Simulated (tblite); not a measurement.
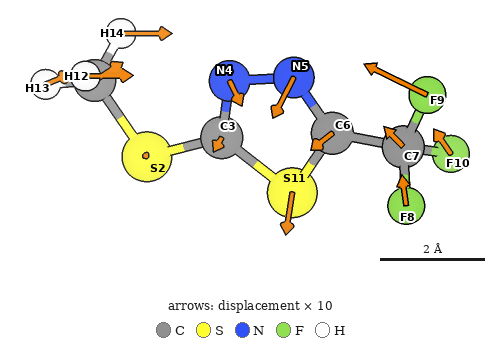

A relaxation of C₄H₃F₃N₂S₂. The starting structure is drawn; orange arrows show the displacements, magnified 10 times. The two geometries are superimposed by the best rigid fit.

The picture is a ball-and-stick view, seen from a free direction.

All numbers below come from GFN2-xTB geometry optimisation, gas phase (tblite 0.8.0). 

> What did the optimiser do to the structure, and how much energy did it gain?

The energy falls by 24.7 kJ/mol in 37 geometry steps. The largest move after the best rigid fit is that of an F atom, 0.14 Å. By element the largest moves are F 0.14 Å, H 0.11 Å, N 0.11 Å, S 0.10 Å, C 0.08 Å. Some distances before and after: N–N 1.382 → 1.310 Å, C–N 1.327 → 1.286 Å, C–S 1.723 → 1.759 Å, C–F 1.369 → 1.344 Å. Among the angles between lasting bonds that change: S–C–H 109.9° → 106.3°, C–S–C 87.9° → 84.4°, H–C–H 108.1° → 111.0°.

Run time: the GFN2-xTB geometry optimisation behind this (14 atoms in its input) took 0.3 s of wall time on one thread of Arm Neoverse V1, with a peak memory of 0.18 GiB. The host was shared with other jobs.
